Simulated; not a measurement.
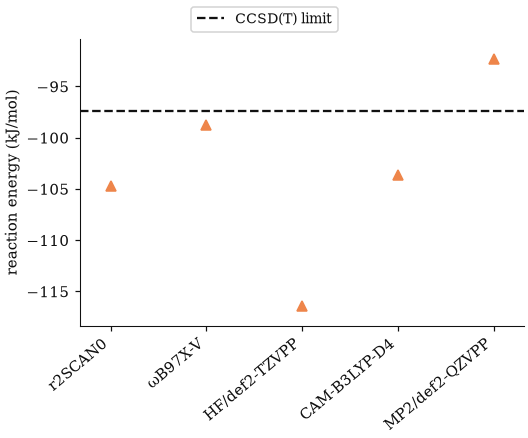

Electronic reaction energy of GeNH₃O ([NH2][Ge][OH]) [singlet] + BHSCl₂ (SB(Cl)Cl) → GeNH₂Cl ([NH2][Ge][Cl]) [singlet] + BH₂SOCl (OB(S)Cl) (SMILES in brackets) at several levels (functionals in def2-TZVPP unless a basis is named), isolated molecules at PBE0-D4 triple-zeta geometries, minima by their frequencies, no zero-point or thermal terms. The line is frozen-core CCSD(T) at the basis limit (MP2 extrapolated from triple and quadruple zeta, plus CCSD(T) less MP2 in a smaller set). No dispersion term is added to r2SCAN0. The distance of MP2/def2-QZVPP to the limit includes basis error.

Which level comes closest to the line (CCSD(T) limit), and which misses most?

Answer. Closest ωB97X-V (−98.8 kJ/mol), against −97.4 kJ/mol; farthest HF/def2-TZVPP (−116.4 kJ/mol).

What do zero-point energy and temperature add?

Answer. Zero-point change 4.8 kJ/mol; at 298.15 K and 1 bar the CCSD(T) limit plus thermal terms gives an enthalpy of reaction of −93.4 and a free energy of −92.6 kJ/mol (harmonic PBE0-D4 modes, ideal gas).

Caveats: no scalar relativity up to krypton; outer-core shells are correlated without core-valence functions, which makes the correlated values less sure.
